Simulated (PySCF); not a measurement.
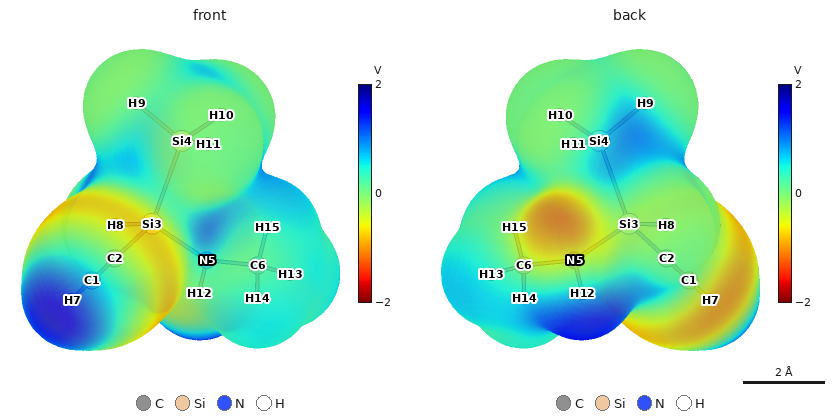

*C3H9NSi2. The electrostatic potential painted on the density surface at 0.002 e/bohr³, seen from the front and from behind; red is negative and blue positive.*

Geometry: GFN2-xTB.

Method: PBE0/pcSseg-1, SCF density, gas phase, non-relativistic (PySCF).

```yaml
atoms:
  - { symbol: C, position_ang: [-0.4619, 2.8324, 1.3108] }
  - { symbol: C, position_ang: [-0.2703, 1.9866, 0.4766] }
  - { symbol: Si, position_ang: [0.0474, 0.6259, -0.7609] }
  - { symbol: Si, position_ang: [2.0987, -0.3269, -0.2987] }
  - { symbol: N, position_ang: [-1.1650, -0.6037, -0.7637] }
  - { symbol: C, position_ang: [-1.2868, -1.6264, 0.2457] }
  - { symbol: H, position_ang: [-0.6284, 3.5829, 2.0305] }
  - { symbol: H, position_ang: [-0.1484, 1.2532, -2.0780] }
  - { symbol: H, position_ang: [3.1859, 0.5817, -0.6734] }
  - { symbol: H, position_ang: [2.3362, -1.5826, -1.0191] }
  - { symbol: H, position_ang: [2.2879, -0.6384, 1.1244] }
  - { symbol: H, position_ang: [-2.0672, -0.3621, -1.1468] }
  - { symbol: H, position_ang: [-1.8001, -2.4992, -0.1649] }
  - { symbol: H, position_ang: [-1.8410, -1.2848, 1.1285] }
  - { symbol: H, position_ang: [-0.2914, -1.9307, 0.5670] }
```

Where is the surface potential most negative and most positive?

The most negative region (about −1.1 V) lies over N5, the most positive (about +1.6 V) over H7 and H12. N5 is a likely acceptor of a hydrogen bond.

Run time: the PBE0/pcSseg-1 NMR shielding run behind this (15 atoms in its input) took 29 s on one thread of Intel Xeon Platinum 8488C, with a peak memory of 0.74 GiB. The host was shared with other jobs.
